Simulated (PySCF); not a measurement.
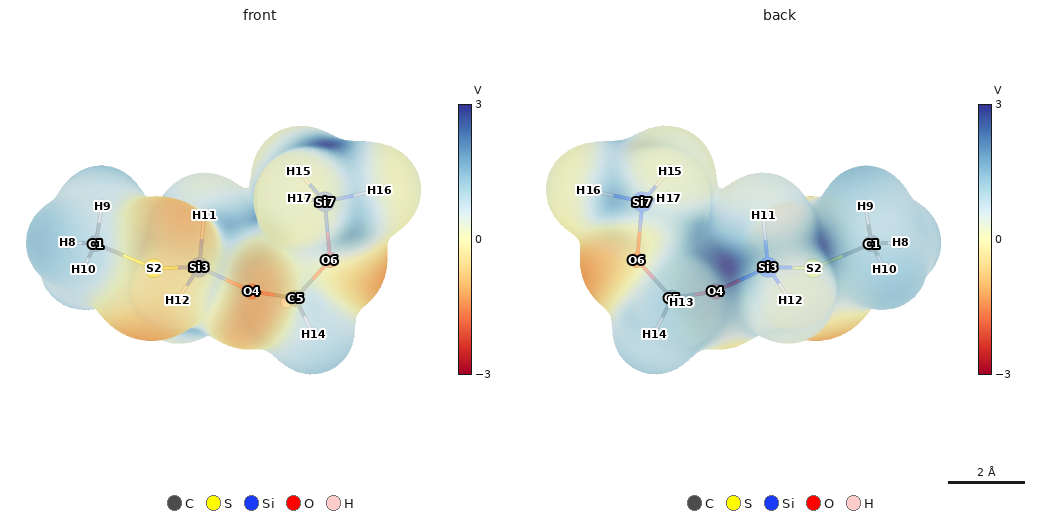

Figure 1: C$_{2}$H$_{10}$O$_{2}$SSi$_{2}$ (SMILES CS[SiH2]OCO[SiH3]). The electrostatic potential painted on the density surface at 0.004 e/bohr³, seen from the front and from behind; the colour scale runs from red (negative) to blue (positive).

Geometry: GFN2-xTB.

Level of theory: PySCF, CAM-B3LYP/def2-SVPD, SCF density, gas phase.

Input

```
{"job": {"kind": "uv", "xc": "CAM-B3LYP", "basis": "def2-SVPD", "nstates": 8, "ntriplets": 3}, "charge": 0, "multiplicity": 1}
C     -3.320893     1.096946     0.523584
S     -1.907215     0.461801     1.479347
Si    -0.819891    -0.369580    -0.134245
O      0.438467    -1.035897     0.627367
C      1.494309    -1.687631     0.033253
O      2.591269    -0.896492    -0.161999
Si     2.781990     0.719528    -0.220799
H     -4.005899     1.550239     1.231168
H     -2.977271     1.838900    -0.188398
H     -3.809332     0.278298     0.006857
H     -0.457339     0.672456    -1.093605
H     -1.609582    -1.397303    -0.816560
H      1.182917    -2.113144    -0.934917
H      1.786644    -2.511168     0.701707
H      2.187890     1.268574    -1.447305
H      4.235450     0.735703    -0.249883
H      2.201489     1.400801     0.933441
```

Run with:

```sh
OMP_NUM_THREADS=1 python probes_run.py task.json out
```

Q: Which sites attract a positive test charge, and which a negative one?

A: A positive charge is drawn to the negative regions and a negative charge to the positive ones. The most negative region (about −1.2 V) lies over O4 and O6, the most positive (about +2.6 V) over Si3 and Si7.

Timing: the TDDFT CAM-B3LYP/def2-SVPD run behind this (17 atoms in its input) needed 2.7 min on one thread of Intel Xeon at 2.5 GHz, with a peak memory of 1.1 GiB. The host was shared with other jobs.
